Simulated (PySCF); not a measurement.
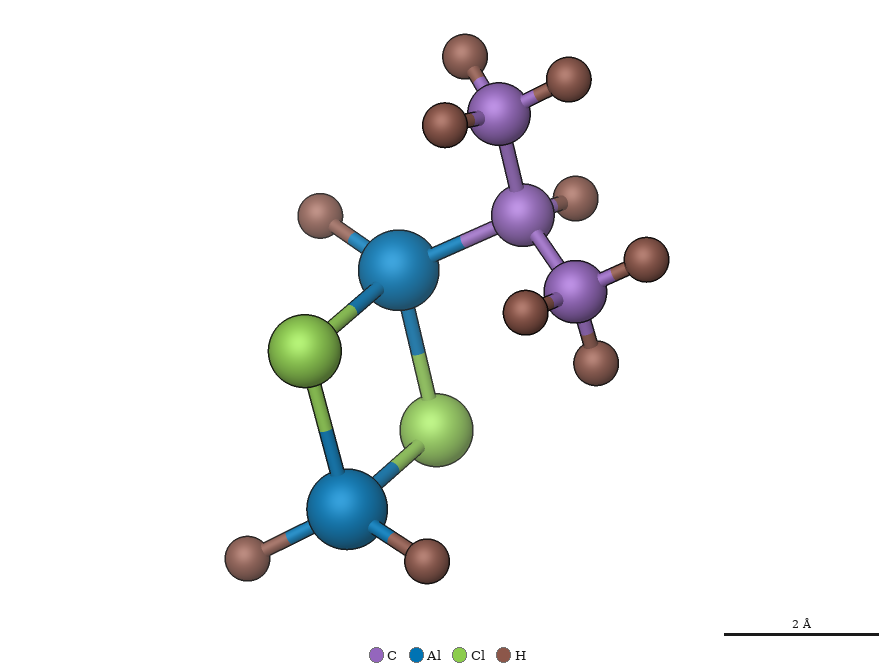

The picture shows a molecular structure as a ball-and-stick model. Every bond is drawn as one stick, whatever its order.

The geometry was computed by an optimisation with PBE0-D3(BJ)/def2-SVP. No frequency run is at hand to confirm it as a minimum.

What is the molecular formula?

Answer. C₃H₁₀Al₂Cl₂, 17 atoms: 3 carbon, 10 hydrogen, 2 aluminium and 2 chlorine.

Count the bonded pairs by element.

Answer. 7 C–H, 4 Al–Cl, 3 Al–H, 2 C–C, 1 C–Al.

What is the point group of this geometry?

Answer. C1.

The parts below concern this one geometry. Atoms keep their numbers from picture to picture.

## Shape

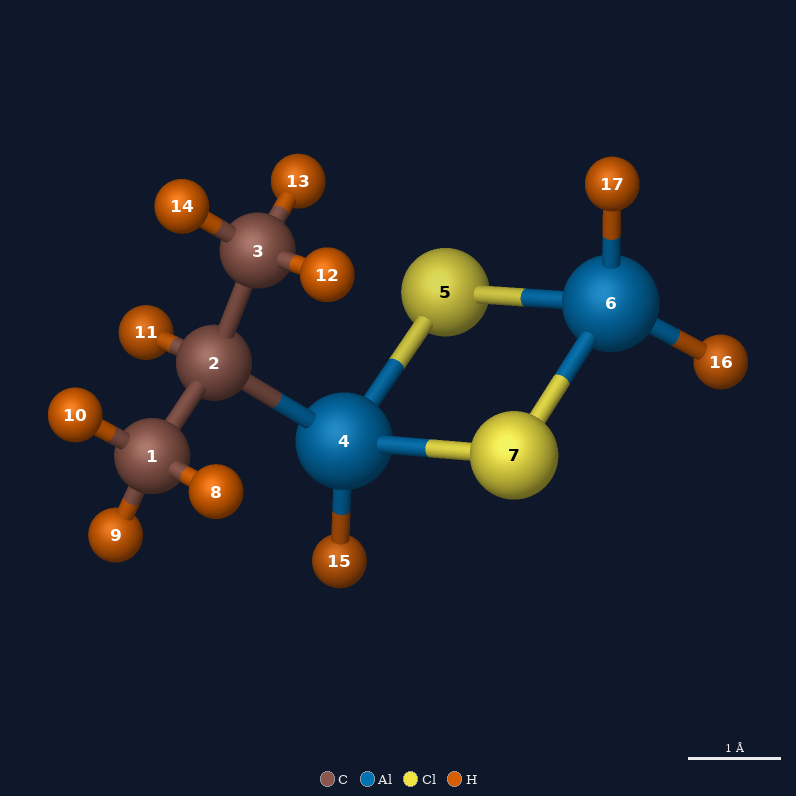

No frequency run is at hand to confirm it as a minimum.

How are the neighbours of atom 3 arranged?

Answer. C3 has 4 neighbours (C2 at 1.53, H12 at 1.10, H13 at 1.10, H14 at 1.10 Å); the arrangement is tetrahedral.

Describe the coordination of atom 7.

Answer. Cl7 has 2 neighbours (Al4 at 2.33, Al6 at 2.31 Å); the arrangement is bent.

Describe the coordination of atom 2.

Answer. C2 has 4 neighbours (C1 at 1.53, C3 at 1.53, Al4 at 1.96, H11 at 1.11 Å); the arrangement is tetrahedral.

How are the neighbours of atom 5 arranged?

Answer. Cl5 has 2 neighbours (Al4 at 2.33, Al6 at 2.31 Å); the arrangement is bent.

What is the dihedral angle C3–C2–Al4–Cl5?

Answer. 49° in size, that is gauche.

## Polarisability

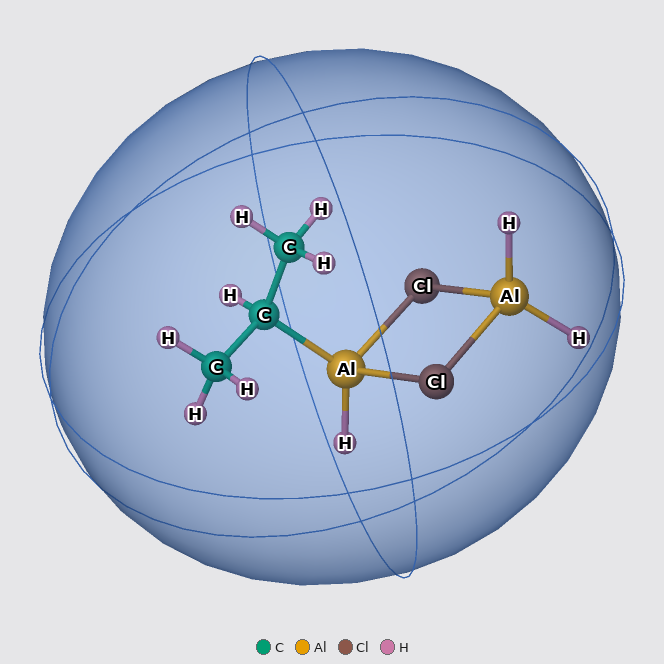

The ellipsoid shows the static dipole polarisability: its half-axes are proportional to the principal values. No frequency run is at hand to confirm it as a minimum. Level of theory: CAM-B3LYP/def2-SVPD in acetonitrile (IEF-PCM) (PySCF 2.14.0).

How large and how anisotropic is the polarisability?

Answer. Principal values 152.0, 157.9, 169.8 bohr³; mean 159.9 bohr³ (23.70 Å³); anisotropy 15.7 bohr³, so the longest axis is 1.12 times the shortest.

## Excitation

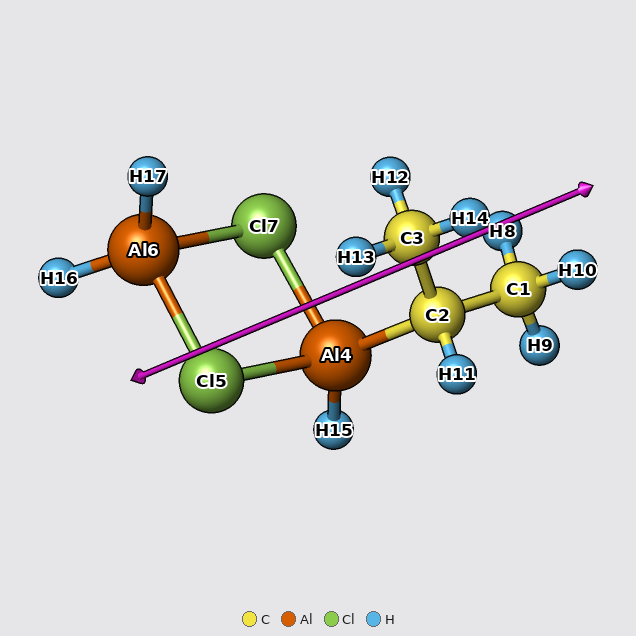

The double arrow shows the direction of the transition dipole to excited singlet state 5 (its length means nothing). No frequency run is at hand to confirm it as a minimum. Properties computed with TDDFT CAM-B3LYP/def2-SVPD, vertical, IEF-PCM chloroform (non-equilibrium linear response), core orbitals frozen in the response (PySCF 2.14.0).

How is the transition polarised?

Answer. Nearly parallel to the C2–Al4 bond.

Where does the transition lie, and how strong is it?

Answer. 7.42 eV (167 nm), oscillator strength 0.063, of mixed character, with the largest part HOMO−1 → LUMO+1 (weight 0.24); transition dipole 1.49 D.

## Quadrupole coupling

No frequency run is at hand to confirm it as a minimum. Electric field gradients from the ground-state density, PBE0/pcSseg-1 in acetonitrile (IEF-PCM) (PySCF 2.14.0), non-relativistic apart from any core potentials.

Give the largest field-gradient component, the quadrupole coupling constant and the asymmetry for 27Al at Al4 (Q = 146.6 mb), 35Cl at Cl5 (Q = −81.7 mb), 27Al at Al6 (Q = 146.6 mb), 35Cl at Cl7 (Q = −81.7 mb), 2H at H8 (Q = 2.86 mb), 2H at H9 (Q = 2.86 mb).

```json
{"atom": "Al4", "V_zz (a.u.)": "−1.137", "e²qQ/h (MHz)": "−39.2", "η": "0.41"}
{"atom": "Cl5", "V_zz (a.u.)": "−1.248", "e²qQ/h (MHz)": "24.0", "η": "0.33"}
{"atom": "Al6", "V_zz (a.u.)": "−1.033", "e²qQ/h (MHz)": "−35.6", "η": "0.49"}
{"atom": "Cl7", "V_zz (a.u.)": "−1.250", "e²qQ/h (MHz)": "24.0", "η": "0.34"}
{"atom": "H8", "V_zz (a.u.)": "0.286", "e²qQ/h (MHz)": "0.192", "η": "0.03"}
{"atom": "H9", "V_zz (a.u.)": "0.289", "e²qQ/h (MHz)": "0.194", "η": "0.03"}
```

Wall times with 17 atoms in the input: PBE0/pcSseg-1 NMR shielding, 57 s; TDDFT CAM-B3LYP/def2-SVPD (2 runs), 75 to 81 s each; PBE0-D3(BJ)/def2-SVP geometry optimisation, 3.7 min. They ran on one thread (processor not recorded). The times give a sense of scale, and aren't a controlled comparison.
